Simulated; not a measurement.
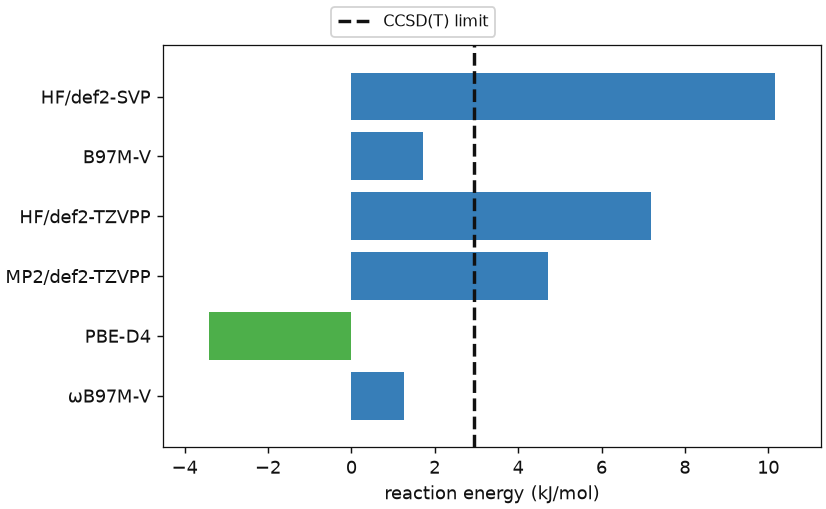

Electronic reaction energy of Si₂H₅O (O[SiH2][SiH2]) [doublet] → Si₂H₅O (O[SiH][SiH3]) [doublet] (SMILES in brackets) at several levels (functionals in def2-TZVPP unless a basis is named), isolated molecules at PBE0-D4 triple-zeta geometries, minima by their frequencies, no zero-point or thermal terms. The line is frozen-core CCSD(T) at the basis limit (MP2 extrapolated from triple and quadruple zeta, plus CCSD(T) less MP2 in a smaller set). The distance of HF/def2-SVP and MP2/def2-TZVPP to the limit includes basis error.

Question: What range do the values span, the line included?

Answer: From −3.4 kJ/mol (PBE-D4) to 10.2 kJ/mol (HF/def2-SVP).

Question: Give the values.

Answer:
```csv
level,kJ/mol,less CCSD(T) limit
HF/def2-SVP,10.2,7.2
B97M-V,1.7,−1.2
HF/def2-TZVPP,7.2,4.2
MP2/def2-TZVPP,4.7,1.8
PBE-D4,−3.4,−6.4
ωB97M-V,1.3,−1.7
CCSD(T) limit,2.9,0.0
```
